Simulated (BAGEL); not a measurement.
**CH6BNS (SMILES CNBS) at HF/cc-pVDZ (density fitting with qzvpp-jkfit)**

What is the energy change on altering one bond length of CH6BNS at HF/cc-pVDZ (density fitting with qzvpp-jkfit)? 

The results are computed with BAGEL 1.2.2.

6 further runs of the same task are left out: 4 that didn't finish, 2 set aside as unsound or not needed.

**1. The system as given**

CH6BNS: 10 atoms, total charge 0, spin state singlet. As SMILES, `CNBS`. The shape is that of a PBE0-D4/def2-TZVP optimisation. This is one conformer, not always the lowest.

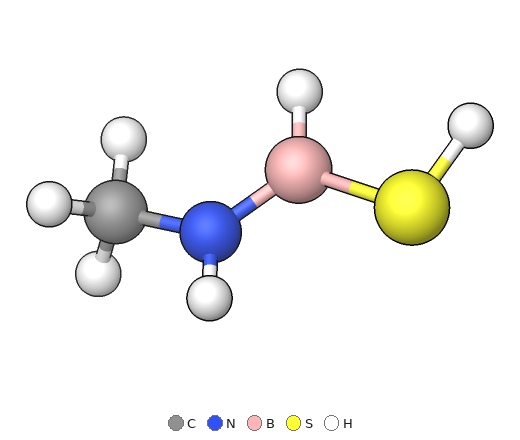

The structure, seen from a chosen angle (carbon grey, nitrogen blue, boron pink, sulfur yellow, hydrogen white).

**2. The energy at HF/cc-pVDZ (density fitting with qzvpp-jkfit)**

The input, hf.json:

```json
{ "bagel" : [

{
  "title" : "molecule",
  "basis" : "cc-pvdz.json",
  "df_basis" : "qzvpp-jkfit",
  "angstrom" : true,
  "geometry" : [
    { "atom" : "C", "xyz" : [      -1.419800,       0.603200,      -0.178200 ] },
    { "atom" : "N", "xyz" : [      -0.346000,      -0.358300,      -0.260500 ] },
    { "atom" : "B", "xyz" : [       0.946000,      -0.176300,       0.215700 ] },
    { "atom" : "S", "xyz" : [       2.178200,      -1.501700,       0.025400 ] },
    { "atom" : "H", "xyz" : [      -1.782500,       0.888900,      -1.170700 ] },
    { "atom" : "H", "xyz" : [      -2.266900,       0.213800,       0.395100 ] },
    { "atom" : "H", "xyz" : [      -1.056500,       1.501100,       0.321300 ] },
    { "atom" : "H", "xyz" : [      -0.601200,      -1.223700,      -0.711100 ] },
    { "atom" : "H", "xyz" : [       1.244800,       0.850200,       0.748900 ] },
    { "atom" : "H", "xyz" : [       3.186700,      -0.848400,       0.617000 ] }
  ]
},

{ "title" : "hf", "charge" : 0 },

{ "title" : "print", "file" : "orbitals.molden", "orbitals" : true }

]}
```

The basis set cc-pVDZ is read from a file made from the Basis Set Exchange's data (not shown).

Run with:

```console
$ BAGEL_NUM_THREADS=1 BAGEL hf.json > hf.out
```

Output:

```text
* using 1 threads per process

  ===============================================================
  ===============================================================

  *** Geometry ***

  { "atom" : "C", "xyz" : [     -2.683033,      1.139883,     -0.336749 ] },
  { "atom" : "N", "xyz" : [     -0.653845,     -0.677089,     -0.492274 ] },
  { "atom" : "B", "xyz" : [      1.787681,     -0.333159,      0.407614 ] },
  { "atom" : "S", "xyz" : [      4.116201,     -2.837802,      0.047999 ] },
  { "atom" : "H", "xyz" : [     -3.368437,      1.679778,     -2.212302 ] },
  { "atom" : "H", "xyz" : [     -4.283820,      0.404023,      0.746631 ] },
  { "atom" : "H", "xyz" : [     -1.996496,      2.836668,      0.607169 ] },
  { "atom" : "H", "xyz" : [     -1.136103,     -2.312458,     -1.343784 ] },
  { "atom" : "H", "xyz" : [      2.352331,      1.606645,      1.415216 ] },
  { "atom" : "H", "xyz" : [      6.021990,     -1.603244,      1.165961 ] },

  Number of auxiliary basis functions:      463

  Since a DF basis is specified, we compute 2- and 3-index integrals:
    o Being stored without compression. Storage requirement is 0.030 GB

  Number of basis functions:       90
  Number of electrons      :       40

    * METHOD: MOLECULE                             0.19

  *** RHF ***

  === Nuclear Repulsion ===
   143.3830570875

      * DIIS with orbital gradients will be used.

  === RHF iteration (cc-pvdz.json) ===
      0       -517.91282669          0.01554794           0.06
      1       -518.05104974          0.00964694           0.06
      2       -518.09908152          0.00158385           0.05
      3       -518.10130574          0.00033515           0.05
      4       -518.10138801          0.00008419           0.06
      5       -518.10139622          0.00002184           0.06
      6       -518.10139700          0.00000601           0.06
      7       -518.10139707          0.00000216           0.06
      8       -518.10139708          0.00000086           0.05
      9       -518.10139708          0.00000021           0.05
     10       -518.10139708          0.00000006           0.06
     11       -518.10139708          0.00000002           0.06
     12       -518.10139708          0.00000001           0.06
    * SCF iteration converged.

    * Permanent dipole moment:
           (    0.643279,    -0.383578,     0.033163) a.u.

    * METHOD: HF                                   0.89

    * METHOD: PRINT                                0.01

  ===============================================================
```

Run time: 1.3 s. Hardware: 1 thread of Arm Neoverse V2, shared host.

**3. The distorted shape at the same level**

The input, input.json:

```json
{ "bagel" : [

{
  "title" : "molecule",
  "basis" : "cc-pvdz.json",
  "df_basis" : "qzvpp-jkfit",
  "angstrom" : true,
  "geometry" : [
    { "atom" : "C", "xyz" : [      -1.365406,       0.560354,      -0.029355 ] },
    { "atom" : "N", "xyz" : [      -0.291606,      -0.401146,      -0.111655 ] },
    { "atom" : "B", "xyz" : [       1.000394,      -0.219146,       0.364545 ] },
    { "atom" : "S", "xyz" : [       2.232594,      -1.544546,       0.174245 ] },
    { "atom" : "H", "xyz" : [      -1.782500,       0.888900,      -1.170700 ] },
    { "atom" : "H", "xyz" : [      -2.212506,       0.170954,       0.543945 ] },
    { "atom" : "H", "xyz" : [      -1.002106,       1.458254,       0.470145 ] },
    { "atom" : "H", "xyz" : [      -0.546806,      -1.266546,      -0.562255 ] },
    { "atom" : "H", "xyz" : [       1.299194,       0.807354,       0.897745 ] },
    { "atom" : "H", "xyz" : [       3.241094,      -0.891246,       0.765845 ] }
  ]
},

{
  "title" : "hf"
},

{
  "title" : "print",
  "file" : "orbitals.molden",
  "orbitals" : true
}

]}
```

The basis set cc-pVDZ is read from a file made from the Basis Set Exchange's data (not shown).

Run with:

```console
$ BAGEL_NUM_THREADS=1 BAGEL input.json > input.out
```

Output:

```text
* using 1 threads per process

  ===============================================================
  ===============================================================

  *** Geometry ***

  { "atom" : "C", "xyz" : [     -2.580243,      1.058916,     -0.055473 ] },
  { "atom" : "N", "xyz" : [     -0.551055,     -0.758056,     -0.210997 ] },
  { "atom" : "B", "xyz" : [      1.890471,     -0.414126,      0.688890 ] },
  { "atom" : "S", "xyz" : [      4.218991,     -2.918769,      0.329275 ] },
  { "atom" : "H", "xyz" : [     -3.368437,      1.679778,     -2.212302 ] },
  { "atom" : "H", "xyz" : [     -4.181030,      0.323056,      1.027907 ] },
  { "atom" : "H", "xyz" : [     -1.893706,      2.755701,      0.888445 ] },
  { "atom" : "H", "xyz" : [     -1.033314,     -2.393425,     -1.062508 ] },
  { "atom" : "H", "xyz" : [      2.455121,      1.525678,      1.696492 ] },
  { "atom" : "H", "xyz" : [      6.124780,     -1.684211,      1.447237 ] },

  Number of auxiliary basis functions:      463

  Since a DF basis is specified, we compute 2- and 3-index integrals:
    o Being stored without compression. Storage requirement is 0.030 GB

  Number of basis functions:       90
  Number of electrons      :       40

    * METHOD: MOLECULE                             0.20

  *** RHF ***

  === Nuclear Repulsion ===
   142.7775157253

      * DIIS with orbital gradients will be used.

  === RHF iteration (cc-pvdz.json) ===
      0       -517.89896572          0.01542065           0.06
      1       -518.03621717          0.00973331           0.06
      2       -518.08588603          0.00156933           0.06
      3       -518.08812752          0.00031854           0.06
      4       -518.08820298          0.00008345           0.05
      5       -518.08821112          0.00002174           0.05
      6       -518.08821189          0.00000591           0.06
      7       -518.08821196          0.00000213           0.05
      8       -518.08821196          0.00000085           0.05
      9       -518.08821197          0.00000021           0.06
     10       -518.08821197          0.00000005           0.06
     11       -518.08821197          0.00000002           0.05
     12       -518.08821197          0.00000001           0.06
    * SCF iteration converged.

    * Permanent dipole moment:
           (    0.585561,    -0.345660,    -0.036625) a.u.

    * METHOD: HF                                   0.88

    * METHOD: PRINT                                0.01

  ===============================================================
```

Run time: 1.3 s. Hardware: 1 thread of Arm Neoverse V2, shared host.

**4. What came out**

Level: HF/cc-pVDZ (density fitting with qzvpp-jkfit).

| quantity | value |
| --- | --- |
| first shape: total energy | -518.10140 Eh |
| first shape: dipole moment | 1.91 D |
| first shape: HOMO energy | -9.62 eV |
| first shape: LUMO energy | 4.44 eV |
| first shape: HOMO–LUMO gap | 14.05 eV |
| distorted shape: total energy | -518.08821 Eh |
| distorted shape: dipole moment | 1.73 D |
| distorted shape: HOMO energy | -9.63 eV |
| distorted shape: LUMO energy | 4.35 eV |
| distorted shape: HOMO–LUMO gap | 13.98 eV |
| energy change with the C1–H5 bond stretched from 1.095 to 1.259 Å | 0.359 eV |

In words: With the C1–H5 bond stretched from 1.095 to 1.259 Å the energy rises by 0.36 eV (8.3 kcal/mol). The first shape isn't relaxed at this level, so the change isn't measured from a minimum.
